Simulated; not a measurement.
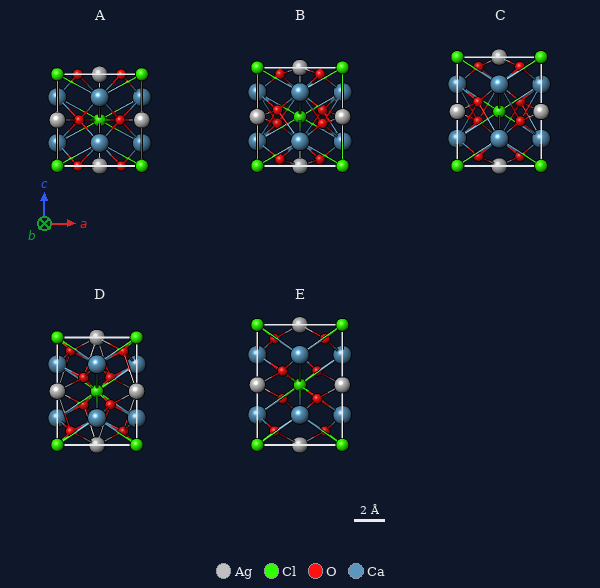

5 geometries from one relaxation of crystalline Ca2AgClO4 (set up in I-42m) (coarse preliminary run), in shuffled order. The picture is a ball-and-stick view of the conventional cell (2 times the calculation's cell), seen along the b axis. Lengths and directions refer to the drawn axes.

Case: 2 Ca put on empty site 1 of 1 host cells, relaxed.

The calculation used DFT r2SCAN, scalar-relativistic, plane waves, PAW. (plane-wave cutoff 500 eV; k-point mesh 6 × 6 × 6; occupations gaussian; smearing width 0.1 eV; no spin polarisation; cell and atoms relaxed; force threshold 0.0325 eV/Å; at most 70 steps)

Order the frames from highest to lowest energy.

Answer. D, E, C, B, A. They are steps 0, 3, 6, 8, 15, at +1154 meV per atom, +526 meV per atom, +151 meV per atom, +50.5 meV per atom relative to the last. The energy falls by 1154 meV per atom in 14 accepted moves (15 points after the start). Largest force component: 2.6 eV/Å at the start, 0.0035 eV/Å at the end. Pressure: 29.70 GPa at the start and 0.00 GPa at the end. The SCF was repeated once at an unchanged geometry on a basis and grid sized afresh for the cell, which shifted the energy by 0.1 meV per atom at most. The largest moves relative to the cell, 1.01 Å, are those of O atoms. Cl and Ca and Ag stay in place. The volume changes by −3.2 %, with a = b 5.454 → 5.810 Å (+6.5 %), c 7.397 → 6.308 Å (−14.7 %). Among the contacts that change: Ca–O 3.448 → 2.591 Å, Ag–O 3.048 → 3.730 Å, Ag–O 2.729 → 2.115 Å, Ca–Ca 3.698 → 3.154 Å. Among the angles between lasting bonds that change: Cl–O–Ca 118.1° → 91.4°, Ca–O–Ca 120.2° → 104.9°. The space group (tolerance 0.01 Å) goes from I-42m (No. 121) to I4/mmm (No. 139). The run took 4.1 min on 2 threads of Arm Neoverse V2, on a shared host, peak memory 0.68 GiB.
